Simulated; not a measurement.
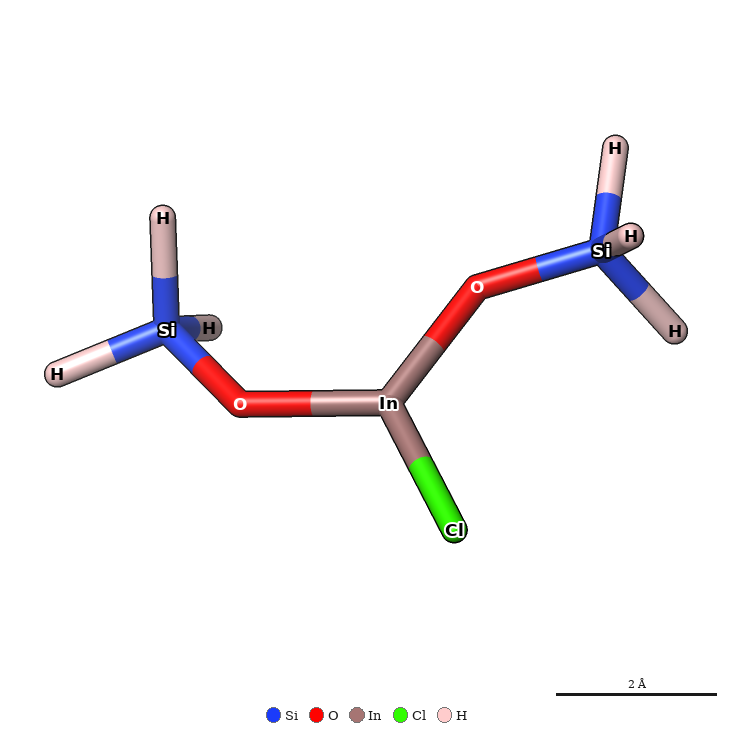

Starting geometry of the run.

Input file:

```yaml
crystal:
  periodic: [false, false, false]
  atoms:
    - {symbol: Si, position_ang: [0.760816, -2.671338, -0.416423]}
    - {symbol: O, position_ang: [0.372471, -1.099347, -0.174262]}
    - {symbol: In, position_ang: [-1.273237, -0.078093, 0.099663]}
    - {symbol: Cl, position_ang: [-3.331831, -1.081048, 0.142781]}
    - {symbol: O, position_ang: [-1.083132, 1.847563, 0.337902]}
    - {symbol: Si, position_ang: [0.179723, 2.891130, 0.364259]}
    - {symbol: H, position_ang: [0.217648, -3.162925, -1.713298]}
    - {symbol: H, position_ang: [2.241238, -2.788308, -0.432516]}
    - {symbol: H, position_ang: [0.214765, -3.533412, 0.669039]}
    - {symbol: H, position_ang: [0.919574, 2.871026, -0.928146]}
    - {symbol: H, position_ang: [1.137066, 2.548163, 1.452327]}
    - {symbol: H, position_ang: [-0.355102, 4.256599, 0.598675]}
basis:
  gaussian: {orbitals: def2-SVP}
hamiltonian: {xc: {name: BLYP}, dispersion: d4}
md: {timestep: 1 fs, n_steps: 20, ensemble: nvt_nose_hoover, temperature: 1000, initial_velocities: maxwell_boltzmann, seed: 906}
```

It was started with:

```sh
dft run in.yaml --threads 2 --pin off --events-out ev --progress --plain --max-ram 32768MiB --backend cpu
```

Output (its end):

```
mean field -37631.86016151 eV, -1382.9453531445 hartree, gradient 2.2e-5 eV, S^2 0.000000; 1 other end points of the search recorded, 0 dependent functions left out
the calculation of the forces begins
reference -37631.86063377 eV, -1382.9453704997 hartree; 44, 44 occupied and 94, 94 virtual orbitals, 1537 factors
md step    20: t =    20.00 fs  T =   742.0 K  F+E_penalty+E_count = -37632.51016610 eV  E_kin = 0.959056 eV  conserved = -37631.56216368 eV  (31 SCF iters, 5 dispersion substeps)
Total energy: -37632.51063836 eV, -1382.9692577277 hartree
Atom 0 at     0.629653    -2.673558    -0.375709 Å, force     1.522564     0.185607     0.764592 eV/Å
Atom 1 at     0.506968    -0.973313    -0.292252 Å, force     0.098091    -0.820150    -0.101854 eV/Å
Atom 2 at    -1.254096    -0.133126     0.085658 Å, force     1.436761     2.018189     0.155537 eV/Å
Atom 3 at    -3.287895    -1.035892     0.147058 Å, force    -1.966125    -0.923233     0.063370 eV/Å
Atom 4 at    -1.113084     1.868162     0.468719 Å, force    -0.471364    -0.317780    -0.021365 eV/Å
Atom 5 at     0.138327     2.963189     0.357821 Å, force    -0.324061     1.541421    -0.319322 eV/Å
Atom 6 at     0.360622    -3.167774    -1.757202 Å, force     0.119119    -0.074777    -0.153676 eV/Å
Atom 7 at     2.123147    -2.923307     0.132485 Å, force    -1.265841    -0.081040    -0.570097 eV/Å
Atom 8 at    -0.341805    -3.394053     0.540905 Å, force     0.123002     0.173879    -0.070242 eV/Å
Atom 9 at     0.810442     2.823598    -0.983634 Å, force    -0.007011     0.159698     0.010865 eV/Å
Atom 10 at     1.120430     2.727785     1.405826 Å, force     0.659597    -0.207991     0.615210 eV/Å
Atom 11 at    -0.274650     4.532263     0.594017 Å, force     0.075268    -1.653823    -0.373017 eV/Å
Dipole moment:    -0.080352    -0.395062    -0.076641 e Å
```

The calculation finished and met its thresholds.

Run time: the run behind this (12 atoms in its input) needed 8.7 min (wall time) on 2 threads (processor not recorded). The program was a development build.
